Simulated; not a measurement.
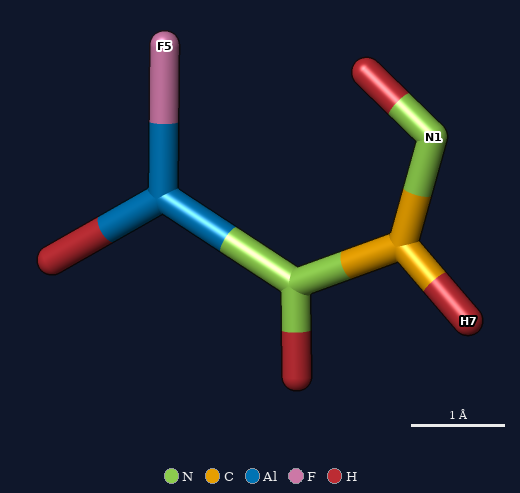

**Figure 1.** The starting structure (stick view, seen at a tilt; atoms are numbered from 1 in the order of the input). Sticks mark near contacts.

**Nudged elastic band, with input and output: CH4AlFN2 (part 1 of 2)**

- system: CH4AlFN2
- method: RKS B3LYP/def2-SVP

The run did not end well. It belongs to a series of runs on one base structure; here: band between the two ends.

The input
```yaml
crystal:
  periodic: [false, false, false]
  atoms:
    - { symbol: "N", position_ang: [0.870723, -0.649005, 1.63243] }
    - { symbol: C, position_ang: [1.195363, 0.033669, 0.6118] }
    - { symbol: "N", position_ang: [0.411316, 0.40511, -0.488843] }
    - { symbol: Al, position_ang: [-1.311622, 0.046589, -0.858238] }
    - { symbol: F, position_ang: [-2.145097, -0.861996, 0.263095] }
    - { symbol: H, position_ang: [-0.112573, -0.947168, 1.603794] }
    - { symbol: H, position_ang: [2.233866, 0.40416, 0.548294] }
    - { symbol: H, position_ang: [0.939927, 0.959985, -1.159959] }
    - { symbol: H, position_ang: [-1.993303, 0.562556, -2.169473] }
basis:
  gaussian: { orbitals: def2-SVP }
hamiltonian:
  xc: b3lyp
neb:
  order_check: false
  images: 7
  f_tol: 0.05
  max_iterations: 60
  initial_path: idpp
  final_atoms:
    - { symbol: "N", position_ang: [0.47530037, -0.74173392, 1.4906309] }
    - { symbol: C, position_ang: [1.01660331, -0.01415491, 0.59719356] }
    - { symbol: "N", position_ang: [0.31965699, 0.4019232, -0.52372786] }
    - { symbol: Al, position_ang: [-1.40563436, 0.06735003, -0.94567553] }
    - { symbol: F, position_ang: [-2.51638104, -0.74358631, -0.01714775] }
    - { symbol: H, position_ang: [1.13132939, -0.94875328, 2.24545367] }
    - { symbol: H, position_ang: [2.06601167, 0.34182041, 0.63420184] }
    - { symbol: H, position_ang: [0.88045575, 0.95539464, -1.16676825] }
    - { symbol: H, position_ang: [-1.87874208, 0.63564013, -2.3312606] }
```

Machine: 2 threads of Intel Xeon (Granite Rapids), 16 GiB of memory available, shared host.

Command:
```bash
dft run input.yaml --threads 2 --pin off --max-ram 3072MiB --backend cpu --events-out ev --progress --plain --runs-dir out
```

Log
```
Engine: dft, x86_64-unknown-linux-gnu
Functional definition: B3LYP
  parameter a0 = 0.2
  parameter ax = 0.72
  parameter ac = 0.81
  exchange = (1 - a0 - ax)*slater_x + ax*b88_x + a0*exact_x
  correlation = (1 - ac)*vwn_rpa_c + ac*lyp_c
1015 factors; integrals over basis functions are off by at most 3.5e-4 eV
mean field evaluation 1: about -13382.0673 eV, gradient 6.9e1 eV
mean field evaluation 2: about -13361.0204 eV, gradient 1.1e2 eV
mean field evaluation 4: about -13391.3451 eV, gradient 1.2e1 eV
mean field evaluation 8: about -13391.6770 eV, gradient 2.6e-1 eV
mean field evaluation 16: about -13391.6771 eV, gradient 2.0e-5 eV
mean field -13391.67709866 eV, -492.1350561710 hartree, gradient 2.0e-5 eV, S^2 0.000000; 0 other end points of the search recorded, 0 dependent functions left out
the calculation of the forces begins
reference -13391.67734737 eV, -492.1350653107 hartree; 23, 23 occupied and 71, 71 virtual orbitals, 1015 factors
1015 factors; integrals over basis functions are off by at most 3.4e-4 eV
mean field evaluation 32: about -13391.7401 eV, gradient 1.0e-5 eV
mean field -13391.74007480 eV, -492.1373705016 hartree, gradient 1.0e-5 eV, S^2 0.000000; 0 other end points of the search recorded, 0 dependent functions left out
[... from here on the field's lines of each further geometry are left out, up to the last ...]
NEB iter   1: max|band force component| = 3.085e0 eV/Å  barrier→ = 1.7659 eV  barrier← = 1.8289 eV  Δτ_max = 0.2000 Å  (247 SCF iters)
NEB iter   2: max|band force component| = 1.522e0 eV/Å  barrier→ = 1.2133 eV  barrier← = 1.2763 eV  Δτ_max = 0.1255 Å  (207 SCF iters)
NEB iter   3: max|band force component| = 1.517e0 eV/Å  barrier→ = 1.1965 eV  barrier← = 1.2595 eV  Δτ_max = 0.1123 Å  (214 SCF iters)
NEB iter   4: max|band force component| = 1.222e0 eV/Å  barrier→ = 1.0546 eV  barrier← = 1.1176 eV  Δτ_max = 0.2000 Å  (214 SCF iters)
NEB iter   5: max|band force component| = 9.224e-1 eV/Å  barrier→ = 0.8525 eV  barrier← = 0.9154 eV  Δτ_max = 0.2000 Å  (205 SCF iters)
NEB iter   6: max|band force component| = 6.868e-1 eV/Å  barrier→ = 0.8242 eV  barrier← = 0.8872 eV  Δτ_max = 0.2000 Å  (207 SCF iters)
NEB iter   7: max|band force component| = 7.723e-1 eV/Å  barrier→ = 0.8020 eV  barrier← = 0.8650 eV  CI = image 3  Δτ_max = 0.1978 Å  (206 SCF iters)
NEB iter   8: max|band force component| = 1.300e0 eV/Å  barrier→ = 0.9762 eV  barrier← = 1.0392 eV  CI = image 3  Δτ_max = 0.1000 Å  (212 SCF iters)
NEB iter   9: max|band force component| = 1.112e0 eV/Å  barrier→ = 0.9641 eV  barrier← = 1.0271 eV  CI = image 3  Δτ_max = 0.0501 Å  (208 SCF iters)
NEB iter  10: max|band force component| = 5.058e-1 eV/Å  barrier→ = 0.9670 eV  barrier← = 1.0300 eV  CI = image 3  Δτ_max = 0.0997 Å  (214 SCF iters)
NEB iter  11: max|band force component| = 5.870e-1 eV/Å  barrier→ = 0.9633 eV  barrier← = 1.0263 eV  CI = image 3  Δτ_max = 0.0502 Å  (204 SCF iters)
NEB iter  12: max|band force component| = 4.426e-1 eV/Å  barrier→ = 0.9614 eV  barrier← = 1.0244 eV  CI = image 3  Δτ_max = 0.0502 Å  (208 SCF iters)
NEB iter  13: max|band force component| = 1.422e-1 eV/Å  barrier→ = 0.9568 eV  barrier← = 1.0198 eV  CI = image 3  Δτ_max = 0.0779 Å  (209 SCF iters)
NEB iter  14: max|band force component| = 2.513e-1 eV/Å  barrier→ = 0.9470 eV  barrier← = 1.0100 eV  CI = image 3  Δτ_max = 0.0389 Å  (213 SCF iters)
NEB iter  15: max|band force component| = 1.898e-1 eV/Å  barrier→ = 0.9408 eV  barrier← = 1.0037 eV  CI = image 3  Δτ_max = 0.0389 Å  (205 SCF iters)
NEB iter  16: max|band force component| = 1.635e-1 eV/Å  barrier→ = 0.9338 eV  barrier← = 0.9967 eV  CI = image 3  Δτ_max = 0.0778 Å  (193 SCF iters)
NEB iter  17: max|band force component| = 2.226e-1 eV/Å  barrier→ = 0.9178 eV  barrier← = 0.9807 eV  CI = image 3  Δτ_max = 0.0388 Å  (209 SCF iters)
NEB iter  18: max|band force component| = 2.130e-1 eV/Å  barrier→ = 0.9081 eV  barrier← = 0.9711 eV  CI = image 3  Δτ_max = 0.0388 Å  (202 SCF iters)
NEB iter  19: max|band force component| = 2.709e-1 eV/Å  barrier→ = 0.8974 eV  barrier← = 0.9603 eV  CI = image 3  Δτ_max = 0.0778 Å  (207 SCF iters)
NEB iter  20: max|band force component| = 2.744e-1 eV/Å  barrier→ = 0.8724 eV  barrier← = 0.9353 eV  CI = image 3  Δτ_max = 0.1558 Å  (215 SCF iters)
NEB iter  21: max|band force component| = 3.804e-1 eV/Å  barrier→ = 0.8107 eV  barrier← = 0.8737 eV  CI = image 3  Δτ_max = 0.1558 Å  (210 SCF iters)
NEB iter  22: max|band force component| = 4.872e-1 eV/Å  barrier→ = 0.7379 eV  barrier← = 0.8009 eV  CI = image 3  Δτ_max = 0.1557 Å  (210 SCF iters)
NEB iter  23: max|band force component| = 5.970e-1 eV/Å  barrier→ = 0.6581 eV  barrier← = 0.7211 eV  CI = image 3  Δτ_max = 0.2000 Å  (213 SCF iters)
NEB iter  24: max|band force component| = 6.989e-1 eV/Å  barrier→ = 0.5677 eV  barrier← = 0.6307 eV  CI = image 3  Δτ_max = 0.2000 Å  (209 SCF iters)
NEB iter  25: max|band force component| = 7.868e-1 eV/Å  barrier→ = 0.5017 eV  barrier← = 0.5647 eV  CI = image 3  Δτ_max = 0.1588 Å  (209 SCF iters)
NEB iter  26: max|band force component| = 7.746e-1 eV/Å  barrier→ = 0.4185 eV  barrier← = 0.4815 eV  CI = image 3  Δτ_max = 0.1970 Å  (207 SCF iters)
NEB iter  27: max|band force component| = 7.369e-1 eV/Å  barrier→ = 0.3063 eV  barrier← = 0.3693 eV  CI = image 2  Δτ_max = 0.1992 Å  (195 SCF iters)
NEB iter  28: max|band force component| = 5.303e-1 eV/Å  barrier→ = 0.3324 eV  barrier← = 0.3954 eV  CI = image 2  Δτ_max = 0.1280 Å  (196 SCF iters)
NEB iter  29: max|band force component| = 4.269e-1 eV/Å  barrier→ = 0.3292 eV  barrier← = 0.3921 eV  CI = image 2  Δτ_max = 0.1990 Å  (205 SCF iters)
NEB iter  30: max|band force component| = 7.266e-1 eV/Å  barrier→ = 0.3267 eV  barrier← = 0.3897 eV  CI = image 2  Δτ_max = 0.0996 Å  (214 SCF iters)
NEB iter  31: max|band force component| = 5.702e-1 eV/Å  barrier→ = 0.3250 eV  barrier← = 0.3880 eV  CI = image 2  Δτ_max = 0.0980 Å  (192 SCF iters)
NEB iter  32: max|band force component| = 3.037e-1 eV/Å  barrier→ = 0.3231 eV  barrier← = 0.3861 eV  CI = image 2  Δτ_max = 0.0996 Å  (205 SCF iters)
NEB iter  33: max|band force component| = 2.998e-1 eV/Å  barrier→ = 0.3193 eV  barrier← = 0.3823 eV  CI = image 2  Δτ_max = 0.0931 Å  (204 SCF iters)
NEB iter  34: max|band force component| = 2.203e-1 eV/Å  barrier→ = 0.3118 eV  barrier← = 0.3748 eV  CI = image 2  Δτ_max = 0.0994 Å  (204 SCF iters)
NEB iter  35: max|band force component| = 2.464e-1 eV/Å  barrier→ = 0.3058 eV  barrier← = 0.3688 eV  CI = image 2  Δτ_max = 0.0500 Å  (192 SCF iters)
NEB iter  36: max|band force component| = 1.942e-1 eV/Å  barrier→ = 0.2998 eV  barrier← = 0.3627 eV  CI = image 2  Δτ_max = 0.0500 Å  (194 SCF iters)
NEB iter  37: max|band force component| = 1.133e-1 eV/Å  barrier→ = 0.2996 eV  barrier← = 0.3625 eV  CI = image 2  Δτ_max = 0.0503 Å  (183 SCF iters)
NEB iter  38: max|band force component| = 9.393e-2 eV/Å  barrier→ = 0.2941 eV  barrier← = 0.3570 eV  CI = image 2  Δτ_max = 0.0501 Å  (168 SCF iters)
NEB iter  39: max|band force component| = 9.095e-2 eV/Å  barrier→ = 0.2973 eV  barrier← = 0.3603 eV  CI = image 2  Δτ_max = 0.0500 Å  (163 SCF iters)
NEB iter  40: max|band force component| = 8.733e-2 eV/Å  barrier→ = 0.2938 eV  barrier← = 0.3568 eV  CI = image 2  Δτ_max = 0.0500 Å  (179 SCF iters)
NEB iter  41: max|band force component| = 9.566e-2 eV/Å  barrier→ = 0.2891 eV  barrier← = 0.3521 eV  CI = image 2  Δτ_max = 0.0500 Å  (185 SCF iters)
NEB iter  42: max|band force component| = 1.086e-1 eV/Å  barrier→ = 0.2827 eV  barrier← = 0.3456 eV  CI = image 2  Δτ_max = 0.0996 Å  (192 SCF iters)
NEB iter  43: max|band force component| = 1.368e-1 eV/Å  barrier→ = 0.2673 eV  barrier← = 0.3303 eV  CI = image 2  Δτ_max = 0.0996 Å  (205 SCF iters)
NEB iter  44: max|band force component| = 1.641e-1 eV/Å  barrier→ = 0.2503 eV  barrier← = 0.3133 eV  CI = image 2  Δτ_max = 0.0996 Å  (203 SCF iters)
NEB iter  45: max|band force component| = 2.106e0 eV/Å  barrier→ = 0.2596 eV  barrier← = 0.3226 eV  CI = image 3  Δτ_max = 0.0501 Å  (206 SCF iters)
NEB iter  46: max|band force component| = 2.252e0 eV/Å  barrier→ = 0.2552 eV  barrier← = 0.3182 eV  CI = image 3  Δτ_max = 0.1003 Å  (189 SCF iters)
NEB iter  47: max|band force component| = 9.612e-1 eV/Å  barrier→ = 0.3016 eV  barrier← = 0.3646 eV  CI = image 2  Δτ_max = 0.1983 Å  (203 SCF iters)
NEB iter  48: max|band force component| = 2.114e0 eV/Å  barrier→ = 0.2537 eV  barrier← = 0.3166 eV  CI = image 1  Δτ_max = 0.1985 Å  (205 SCF iters)
NEB iter  49: max|band force component| = 1.967e0 eV/Å  barrier→ = 0.6576 eV  barrier← = 0.7206 eV  CI = image 3  Δτ_max = 0.1997 Å  (218 SCF iters)
NEB iter  50: max|band force component| = 1.258e0 eV/Å  barrier→ = 0.7505 eV  barrier← = 0.8135 eV  CI = image 3  Δτ_max = 0.2000 Å  (214 SCF iters)
NEB iter  51: max|band force component| = 8.571e-1 eV/Å  barrier→ = 0.5754 eV  barrier← = 0.6384 eV  CI = image 3  Δτ_max = 0.2000 Å  (209 SCF iters)
NEB iter  52: max|band force component| = 7.246e-1 eV/Å  barrier→ = 0.4436 eV  barrier← = 0.5066 eV  CI = image 3  Δτ_max = 0.2000 Å  (208 SCF iters)
NEB iter  53: max|band force component| = 5.248e-1 eV/Å  barrier→ = 0.3322 eV  barrier← = 0.3952 eV  CI = image 3  Δτ_max = 0.2000 Å  (197 SCF iters)
NEB iter  54: max|band force component| = 7.264e-1 eV/Å  barrier→ = 0.2792 eV  barrier← = 0.3422 eV  CI = image 3  Δτ_max = 0.1001 Å  (205 SCF iters)
NEB iter  55: max|band force component| = 4.429e-1 eV/Å  barrier→ = 0.2773 eV  barrier← = 0.3403 eV  CI = image 3  Δτ_max = 0.0996 Å  (208 SCF iters)
NEB iter  56: max|band force component| = 3.630e-1 eV/Å  barrier→ = 0.3172 eV  barrier← = 0.3801 eV  CI = image 3  Δτ_max = 0.0996 Å  (209 SCF iters)
NEB iter  57: max|band force component| = 3.922e-1 eV/Å  barrier→ = 0.3315 eV  barrier← = 0.3945 eV  CI = image 3  Δτ_max = 0.0501 Å  (200 SCF iters)
NEB iter  58: max|band force component| = 2.853e-1 eV/Å  barrier→ = 0.3310 eV  barrier← = 0.3940 eV  CI = image 3  Δτ_max = 0.0501 Å  (205 SCF iters)
NEB iter  59: max|band force component| = 2.067e-1 eV/Å  barrier→ = 0.3278 eV  barrier← = 0.3908 eV  CI = image 3  Δτ_max = 0.0499 Å  (199 SCF iters)
the calculation of the forces begins
reference -13392.08660985 eV, -492.1501054296 hartree; 23, 23 occupied and 71, 71 virtual orbitals, 1015 factors
these checks for a lower state are left out or cut short: starts, cluster_reference, orbital_swaps, neighbouring_geometries, increment
1015 factors; integrals over basis functions are off by at most 4.0e-4 eV
mean field evaluation 2944: about -13391.7561 eV, gradient 2.2e-4 eV
mean field -13391.75613023 eV, -492.1379605276 hartree, gradient 1.2e-5 eV, S^2 0.000000; 0 other end points of the search recorded, 0 dependent functions left out
the calculation of the forces begins
reference -13391.75638632 eV, -492.1379699388 hartree; 23, 23 occupied and 71, 71 virtual orbitals, 1015 factors
NEB iter  60: max|band force component| = 1.455e-1 eV/Å  barrier→ = 0.3252 eV  barrier← = 0.3882 eV  CI = image 3  Δτ_max = 0.0997 Å  (208 SCF iters)
```

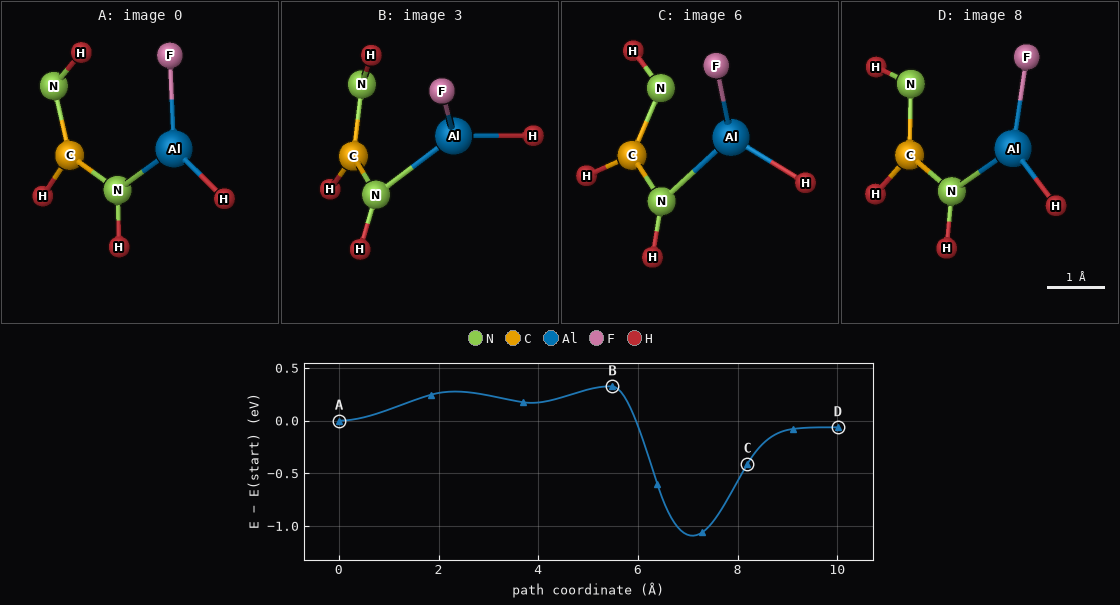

**Figure 2.** Images of the last band (counted from 0; ball-and-stick, seen at a tilt) above the energy along the path; the line is a cubic interpolation that uses the forces. The highest image is number 3, 0.325 eV above the start and 0.388 eV above the end (the climbing image); the end lies 0.063 eV below the start. The path is 10.01 Å long. The band had not converged after 60 iterations.

Cost: the B3LYP/def2-SVP path search behind this (9 atoms in its input) lasted 7.4 min of wall time on 2 threads of Intel Xeon 6975P-C (Granite Rapids). The machine was shared with other jobs. The program was a development build.
